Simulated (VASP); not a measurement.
Geometry relaxation, with input and output: NaLaMnMoO$_{6}$ (part 1 of 6)

NaLaMnMoO$_{6}$ (Cm, 10 atoms in the cell), computed with Kohn-Sham DFT of a periodic cell, vdW-DF-cx, VASP PAW PBE potentials, recommended (VASP 6.6.1).

The structure was built on a prototype by a generator; it need not be a known phase. The run did not end well. It belongs to a series of runs on one base structure; here: xc = vdW-DF-cx.

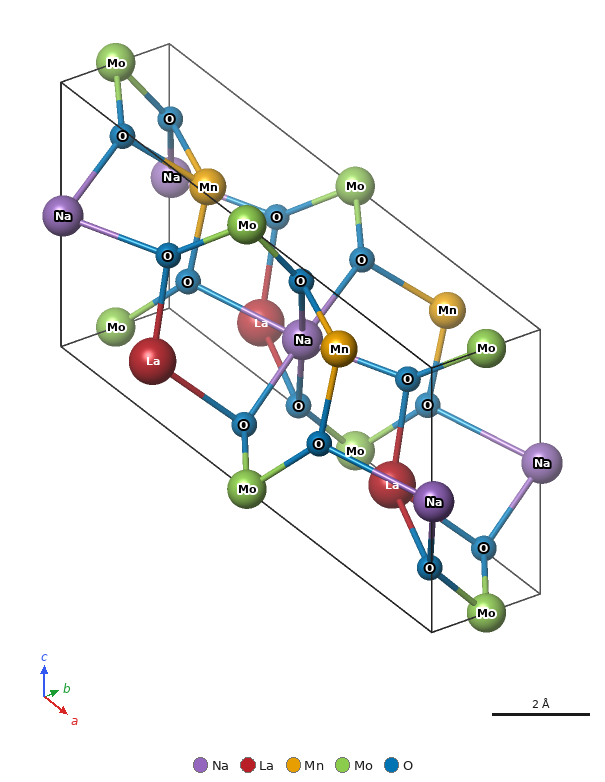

**Figure 1.** The input geometry (ball-and-stick view of the cell 2 times as large as that of the calculation, set on its symmetry axes, seen slightly off an axis). An atom can appear more than once, as a periodic image.

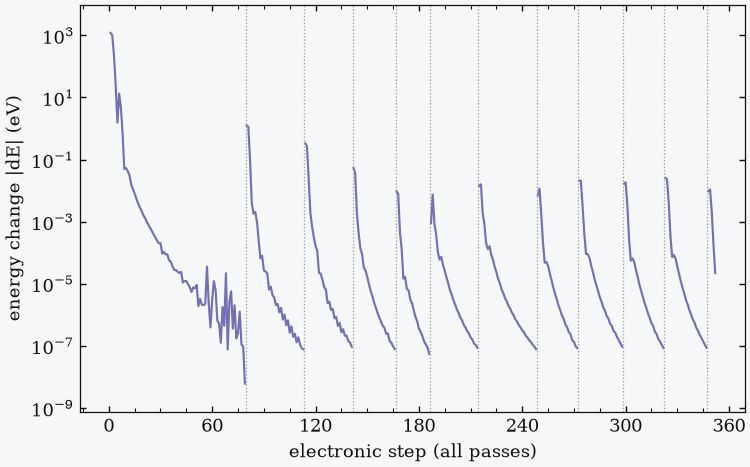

**Figure 2.** Convergence of the self-consistent field: energy change |dE| against the electronic step. Each stretch between dotted lines is the SCF of one geometry step of a relaxation. The 12 ionic steps take 5 to 79 electronic steps each. The density is held fixed in the first few steps, and dE rises again when its update begins.

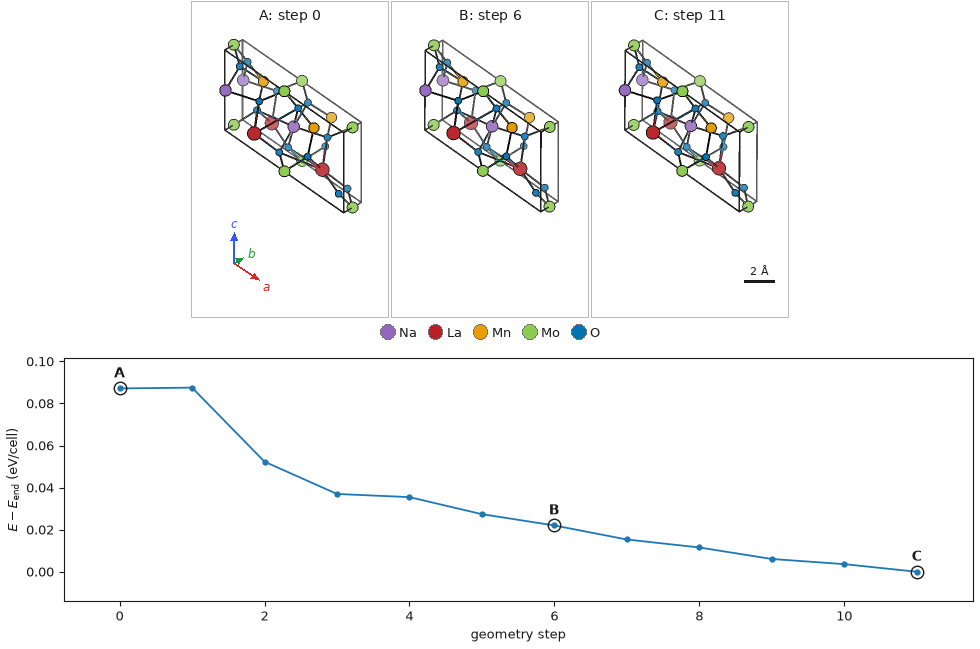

**Figure 3.** Frames of the relaxation (ball-and-stick view of the cell 2 times as large as that of the calculation, set on its symmetry axes, seen slightly off an axis) above the curves, on which the letters mark them (steps are counted from 0).

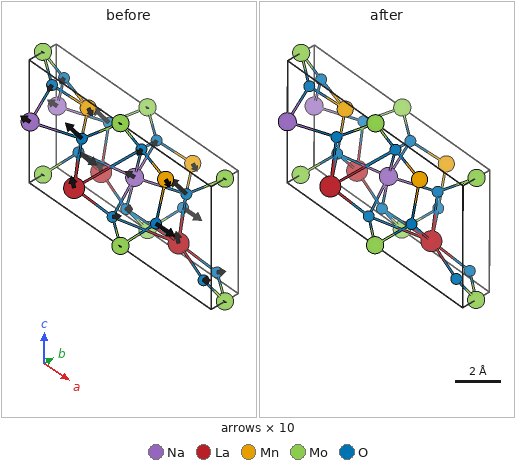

**Figure 4.** Before (left) and after (right) the relaxation, at one scale (ball-and-stick view of the cell 2 times as large as that of the calculation, set on its symmetry axes, seen slightly off an axis). The black arrows give the displacements (without the part carried along by the change of the cell), magnified 10 times. The run was cut off at its time limit before the relaxation converged, so the last structure is only a point on the way. The largest moves relative to the cell, 0.11 Å, are those of O5 and O10. Largest moves by element: O 0.11 Å, La 0.06 Å, Na 0.05 Å, Mn 0.04 Å, Mo 0.01 Å. The drawn cell changes as follows: a 9.956 → 9.668 Å (−2.9 %), b 5.763 → 5.696 Å (−1.2 %), c 5.524 → 5.488 Å (−0.6 %), β 123.4° → 123.8°; the volume changes by −5.1 %. Among the contacts that change: Na1–O5 2.775 → 2.527 Å, La2–O6 3.330 → 3.166 Å, Na1–O10 2.461 → 2.337 Å, La2–O7 3.494 → 3.372 Å. Among the angles that change: La2–O5–La2 131.2° → 135.9°, La2–O10–Mo4 122.0° → 117.9°, Mn3–O5–Mo4 135.2° → 131.2°. The space group stays Cm (No. 8). The energy falls by 87.2 meV per cell of the calculation in 11 geometry steps. Largest force component: 0.082 eV/Å at the start, 0.094 eV/Å at the end. (Atoms are counted from 1 in the order of the input.)

The input and output of the run follow.

## INCAR
```
PREC = Accurate ; ENCUT = 600
EDIFF = 1E-7 ; ISMEAR = -1
SIGMA = 0.05 ; LREAL = False
LASPH = True ; NELM = 100
ALGO = Fast ; ISIF = 3
LWAVE = False ; LCHARG = False
ISPIN = 2 ; MAGMOM = 0 0 4 1 0 0 0 0 0 0
LORBIT = 11 ; LMAXMIX = 6
GGA = CX ; LUSE_VDW = True
AGGAC = 0.0 ; IBRION = 2
NSW = 40 ; EDIFFG = -0.01
KPAR = 4
```

## KPOINTS
```
Automatic mesh
0
Gamma
  6 6 6
```

## POSCAR
```
NaLaMnMoO6
1.0
    4.9777500000     -2.8814600000      0.0205500000
    4.9777500000      2.8814600000      0.0205500000
   -3.0608600000      0.0000000000      4.5978500000
Na La Mn Mo O
1 1 1 1 6
Direct
    0.9948200000      0.9948200000      0.4999400000
    0.7530700000      0.7530700000      0.7882500000
    0.2501600000      0.2501600000      0.1981100000
    0.4986700000      0.4986700000      0.9972200000
    0.3033800000      0.3033800000      0.6139600000
    0.3290200000      0.8285000000      0.8764900000
    0.1955800000      0.6363000000      0.1535400000
    0.6363000000      0.1955800000      0.1535400000
    0.8285000000      0.3290200000      0.8764900000
    0.7105000000      0.7105000000      0.3424600000
```

Run as:
```bash
cat potpaw_PBE.64/Na_pv/POTCAR potpaw_PBE.64/La/POTCAR potpaw_PBE.64/Mn_pv/POTCAR potpaw_PBE.64/Mo_sv/POTCAR potpaw_PBE.64/O/POTCAR > POTCAR
mpirun -np 4 vasp_std > vasp.out
```

## OSZICAR
```
N       E                     dE             d eps       ncg     rms          rms(c)
DAV:   1     0.120069948837E+04    0.12007E+04   -0.43856E+04 16612   0.252E+03
DAV:   2     0.179157620397E+03   -0.10215E+04   -0.94039E+03 14349   0.598E+02
DAV:   3    -0.498145484985E+02   -0.22897E+03   -0.21493E+03 17451   0.242E+02
DAV:   4    -0.742223056057E+02   -0.24408E+02   -0.23868E+02 21302   0.794E+01
DAV:   5    -0.757715290485E+02   -0.15492E+01   -0.14812E+01 24315   0.170E+01    0.578E+01
RMM:   6    -0.625559963279E+02    0.13216E+02   -0.18918E+02 22597   0.632E+01    0.467E+01
RMM:   7    -0.576515922604E+02    0.49044E+01   -0.39499E+01 20115   0.303E+01    0.173E+01
RMM:   8    -0.583576620580E+02   -0.70607E+00   -0.80115E+00 22017   0.110E+01    0.662E+00
RMM:   9    -0.584078910650E+02   -0.50229E-01   -0.19207E+00 21925   0.660E+00    0.315E+00
RMM:  10    -0.584607204931E+02   -0.52829E-01   -0.11305E+00 22225   0.457E+00    0.116E+00
RMM:  11    -0.585032288067E+02   -0.42508E-01   -0.47420E-01 22128   0.305E+00    0.591E-01
RMM:  12    -0.585343662110E+02   -0.31137E-01   -0.29666E-01 22841   0.195E+00    0.425E-01
RMM:  13    -0.585501036882E+02   -0.15737E-01   -0.16652E-01 22626   0.139E+00    0.271E-01
RMM:  14    -0.585612878582E+02   -0.11184E-01   -0.10916E-01 21994   0.104E+00    0.181E-01
RMM:  15    -0.585693195997E+02   -0.80317E-02   -0.78025E-02 22896   0.797E-01    0.102E-01
RMM:  16    -0.585748540604E+02   -0.55345E-02   -0.53599E-02 23702   0.620E-01    0.766E-02
RMM:  17    -0.585787424664E+02   -0.38884E-02   -0.38665E-02 22350   0.517E-01    0.452E-02
RMM:  18    -0.585816180093E+02   -0.28755E-02   -0.27697E-02 23329   0.404E-01    0.273E-02
RMM:  19    -0.585838579160E+02   -0.22399E-02   -0.21448E-02 23881   0.339E-01    0.293E-02
RMM:  20    -0.585854967464E+02   -0.16388E-02   -0.15882E-02 23164   0.286E-01    0.475E-02
RMM:  21    -0.585868222089E+02   -0.13255E-02   -0.12714E-02 22148   0.245E-01    0.588E-02
RMM:  22    -0.585878185075E+02   -0.99630E-03   -0.95946E-03 21559   0.215E-01    0.618E-02
RMM:  23    -0.585886181116E+02   -0.79960E-03   -0.78068E-03 21749   0.190E-01    0.527E-02
RMM:  24    -0.585892406847E+02   -0.62257E-03   -0.60245E-03 22371   0.169E-01    0.363E-02
RMM:  25    -0.585897410279E+02   -0.50034E-03   -0.48661E-03 21128   0.145E-01    0.395E-02
RMM:  26    -0.585901256340E+02   -0.38461E-03   -0.37273E-03 18463   0.127E-01    0.459E-02
RMM:  27    -0.585904387898E+02   -0.31316E-03   -0.30870E-03 20926   0.115E-01    0.380E-02
RMM:  28    -0.585906847293E+02   -0.24594E-03   -0.24138E-03 18784   0.102E-01    0.400E-02
RMM:  29    -0.585908871772E+02   -0.20245E-03   -0.19925E-03 18532   0.917E-02    0.396E-02
RMM:  30    -0.585910916736E+02   -0.20450E-03   -0.18500E-03 19445   0.107E-01    0.451E-02
RMM:  31    -0.585911854990E+02   -0.93825E-04   -0.14088E-03 19119   0.951E-02    0.501E-02
RMM:  32    -0.585912911433E+02   -0.10564E-03   -0.10547E-03 18552   0.700E-02    0.500E-02
RMM:  33    -0.585913799437E+02   -0.88800E-04   -0.85928E-04 18548   0.622E-02    0.462E-02
RMM:  34    -0.585914683013E+02   -0.88358E-04   -0.76900E-04 18796   0.642E-02    0.518E-02
RMM:  35    -0.585915245236E+02   -0.56222E-04   -0.58290E-04 18248   0.531E-02    0.561E-02
RMM:  36    -0.585915754355E+02   -0.50912E-04   -0.50080E-04 17439   0.471E-02    0.593E-02
RMM:  37    -0.585916114968E+02   -0.36061E-04   -0.39618E-04 19140   0.458E-02    0.489E-02
RMM:  38    -0.585916393786E+02   -0.27882E-04   -0.37343E-04 23051   0.498E-02    0.260E-02
RMM:  39    -0.585916668106E+02   -0.27432E-04   -0.29630E-04 21693   0.421E-02    0.168E-02
RMM:  40    -0.585916910037E+02   -0.24193E-04   -0.22911E-04 19823   0.366E-02    0.161E-02
RMM:  41    -0.585917132059E+02   -0.22202E-04   -0.19815E-04 18515   0.329E-02    0.174E-02
RMM:  42    -0.585917372349E+02   -0.24029E-04   -0.17235E-04 19206   0.338E-02    0.198E-02
RMM:  43    -0.585917262985E+02    0.10936E-04   -0.18248E-04 19598   0.397E-02    0.162E-02
RMM:  44    -0.585917385784E+02   -0.12280E-04   -0.11938E-04 19332   0.288E-02    0.182E-02
RMM:  45    -0.585917507334E+02   -0.12155E-04   -0.10657E-04 19514   0.264E-02    0.209E-02
RMM:  46    -0.585917603936E+02   -0.96603E-05   -0.85541E-05 18190   0.233E-02    0.223E-02
RMM:  47    -0.585917680899E+02   -0.76962E-05   -0.70036E-05 16725   0.203E-02    0.226E-02
RMM:  48    -0.585917735013E+02   -0.54114E-05   -0.57848E-05 15900   0.184E-02    0.226E-02
RMM:  49    -0.585917811838E+02   -0.76825E-05   -0.59033E-05 16307   0.180E-02    0.243E-02
RMM:  50    -0.585917883338E+02   -0.71500E-05   -0.43787E-05 16701   0.177E-02    0.265E-02
RMM:  51    -0.585917791871E+02    0.91467E-05   -0.42688E-05 18645   0.197E-02    0.301E-02
RMM:  52    -0.585917811074E+02   -0.19203E-05   -0.34260E-05 15832   0.154E-02    0.303E-02
RMM:  53    -0.585917843418E+02   -0.32344E-05   -0.34443E-05 15113   0.137E-02    0.303E-02
RMM:  54    -0.585917864481E+02   -0.21063E-05   -0.24297E-05 14705   0.125E-02    0.303E-02
RMM:  55    -0.585917884928E+02   -0.20447E-05   -0.21647E-05 14186   0.115E-02    0.305E-02
RMM:  56    -0.585917907799E+02   -0.22871E-05   -0.17237E-05 14973   0.115E-02    0.312E-02
RMM:  57    -0.585918265215E+02   -0.35742E-04   -0.42446E-05 17820   0.216E-02    0.332E-02
RMM:  58    -0.585918242000E+02    0.23214E-05   -0.15114E-05 15776   0.129E-02    0.331E-02
RMM:  59    -0.585918245933E+02   -0.39329E-06   -0.15840E-05 14582   0.109E-02    0.334E-02
RMM:  60    -0.585918215526E+02    0.30408E-05   -0.10182E-05 14457   0.106E-02    0.330E-02
RMM:  61    -0.585918094466E+02    0.12106E-04   -0.16529E-05 19423   0.170E-02    0.291E-02
RMM:  62    -0.585918032628E+02    0.61838E-05   -0.14066E-05 18410   0.165E-02    0.222E-02
RMM:  63    -0.585918026089E+02    0.65390E-06   -0.91055E-06 18358   0.124E-02    0.203E-02
RMM:  64    -0.585918020907E+02    0.51821E-06   -0.70834E-06 14994   0.106E-02    0.186E-02
RMM:  65    -0.585918022164E+02   -0.12572E-06   -0.72566E-06 13446   0.895E-03    0.178E-02
RMM:  66    -0.585918039871E+02   -0.17707E-05   -0.61491E-06 12966   0.886E-03    0.197E-02
RMM:  67    -0.585918035464E+02    0.44079E-06   -0.10794E-05 12444   0.875E-03    0.180E-02
RMM:  68    -0.585918252755E+02   -0.21729E-04   -0.49129E-05 15775   0.220E-02    0.203E-02
RMM:  69    -0.585918251988E+02    0.76725E-07   -0.58174E-06 13723   0.111E-02    0.206E-02
RMM:  70    -0.585918225699E+02    0.26289E-05   -0.40771E-06 12951   0.929E-03    0.197E-02
RMM:  71    -0.585918168718E+02    0.56982E-05   -0.64996E-06 17951   0.166E-02    0.133E-02
RMM:  72    -0.585918172331E+02   -0.36135E-06   -0.24399E-06 13473   0.893E-03    0.134E-02
RMM:  73    -0.585918151974E+02    0.20358E-05   -0.89267E-06 13932   0.134E-02    0.127E-02
RMM:  74    -0.585918153725E+02   -0.17516E-06   -0.13063E-06 12165   0.814E-03    0.130E-02
RMM:  75    -0.585918156333E+02   -0.26079E-06   -0.12633E-06 10748   0.740E-03    0.133E-02
RMM:  76    -0.585918169030E+02   -0.12696E-05   -0.38433E-06 13776   0.107E-02    0.132E-02
RMM:  77    -0.585918167919E+02    0.11109E-06   -0.27523E-07 11320   0.841E-03    0.133E-02
RMM:  78    -0.585918166944E+02    0.97461E-07   -0.10636E-06 11824   0.875E-03    0.135E-02
RMM:  79    -0.585918167005E+02   -0.60891E-08   -0.69842E-07 12479   0.910E-03
   1 F= -.58591817E+02 E0= -.58591809E+02  d E =-.585918E+02  mag=     5.0000
       N       E                     dE             d eps       ncg     rms          rms(c)
DAV:   1    -0.598352450005E+02   -0.12434E+01   -0.34479E+01 16257   0.435E+01    0.144E+01
RMM:   2    -0.586893262358E+02    0.11459E+01   -0.41863E+00 20589   0.148E+01    0.798E+00
RMM:   3    -0.585983768118E+02    0.90949E-01   -0.12017E+00 20400   0.594E+00    0.356E+00
RMM:   4    -0.585944308773E+02    0.39459E-02   -0.32890E-01 21699   0.306E+00    0.120E+00
RMM:   5    -0.585926247439E+02    0.18061E-02   -0.53610E-02 22503   0.141E+00    0.845E-01
RMM:   6    -0.585905580316E+02    0.20667E-02   -0.24292E-02 22245   0.860E-01    0.453E-01
RMM:   7    -0.585915585542E+02   -0.10005E-02   -0.11510E-02 22385   0.568E-01    0.178E-01
RMM:   8    -0.585913164432E+02    0.24211E-03   -0.34228E-03 22684   0.274E-01    0.139E-01
RMM:   9    -0.585912498919E+02    0.66551E-04   -0.50929E-03 22566   0.306E-01    0.667E-02
RMM:  10    -0.585913292160E+02   -0.79324E-04   -0.10112E-03 22607   0.155E-01    0.396E-02
RMM:  11    -0.585913561347E+02   -0.26919E-04   -0.66418E-04 22627   0.896E-02    0.209E-02
RMM:  12    -0.585913808543E+02   -0.24720E-04   -0.26785E-04 22640   0.616E-02    0.150E-02
RMM:  13    -0.585914024375E+02   -0.21583E-04   -0.20689E-04 22168   0.520E-02    0.168E-02
RMM:  14    -0.585914089458E+02   -0.65083E-05   -0.10877E-04 21700   0.385E-02    0.668E-03
RMM:  15    -0.585914170061E+02   -0.80603E-05   -0.86947E-05 21189   0.291E-02    0.358E-03
RMM:  16    -0.585914213839E+02   -0.43779E-05   -0.45830E-05 18906   0.233E-02    0.477E-03
RMM:  17    -0.585914249757E+02   -0.35918E-05   -0.39330E-05 18264   0.191E-02    0.231E-03
RMM:  18    -0.585914270442E+02   -0.20685E-05   -0.22715E-05 18247   0.176E-02    0.959E-04
RMM:  19    -0.585914292836E+02   -0.22394E-05   -0.24021E-05 17245   0.157E-02    0.100E-03
RMM:  20    -0.585914304847E+02   -0.12011E-05   -0.12694E-05 17046   0.140E-02    0.988E-04
RMM:  21    -0.585914321618E+02   -0.16771E-05   -0.16691E-05 16524   0.121E-02    0.232E-03
RMM:  22    -0.585914328691E+02   -0.70732E-06   -0.76949E-06 15997   0.111E-02    0.202E-03
RMM:  23    -0.585914338861E+02   -0.10170E-05   -0.11031E-05 15502   0.984E-03    0.207E-03
RMM:  24    -0.585914343460E+02   -0.45993E-06   -0.48962E-06 15194   0.945E-03    0.207E-03
RMM:  25    -0.585914350133E+02   -0.66729E-06   -0.69612E-06 14836   0.836E-03    0.244E-03
RMM:  26    -0.585914352778E+02   -0.26456E-06   -0.33773E-06 14605   0.814E-03    0.205E-03
RMM:  27    -0.585914357031E+02   -0.42523E-06   -0.45164E-06 14109   0.723E-03    0.234E-03
RMM:  28    -0.585914358994E+02   -0.19633E-06   -0.22944E-06 13916   0.687E-03    0.221E-03
RMM:  29    -0.585914361451E+02   -0.24575E-06   -0.29568E-06 13609   0.604E-03    0.236E-03
RMM:  30    -0.585914362759E+02   -0.13081E-06   -0.17377E-06 13249   0.594E-03    0.216E-03
RMM:  31    -0.585914364659E+02   -0.18992E-06   -0.20563E-06 13005   0.550E-03    0.235E-03
RMM:  32    -0.585914365761E+02   -0.11020E-06   -0.12114E-06 12586   0.533E-03    0.228E-03
RMM:  33    -0.585914366600E+02   -0.83885E-07   -0.12560E-06 12447   0.476E-03    0.233E-03
RMM:  34    -0.585914367375E+02   -0.77504E-07   -0.84490E-07 11956   0.428E-03
   2 F= -.58591437E+02 E0= -.58591429E+02  d E =0.379963E-03  mag=     5.0000
       N       E                     dE             d eps       ncg     rms          rms(c)
DAV:   1    -0.589273795942E+02   -0.33594E+00   -0.85784E+00 17211   0.221E+01    0.686E+00
RMM:   2    -0.586544117484E+02    0.27297E+00   -0.92359E-01 20437   0.716E+00    0.398E+00
RMM:   3    -0.586294203176E+02    0.24991E-01   -0.27784E-01 20641   0.282E+00    0.156E+00
RMM:   4    -0.586275100958E+02    0.19102E-02   -0.87769E-02 21631   0.149E+00    0.491E-01
RMM:   5    -0.586268199415E+02    0.69015E-03   -0.13524E-02 22195   0.716E-01    0.407E-01
```

Timing: the vdW-DF-cx cell relaxation behind this (10 atoms in its input) was stopped at its time limit after 2.5 h of wall time on 4 MPI ranks of Intel Xeon 6975P-C (Granite Rapids). The host was shared, so the time is rough.
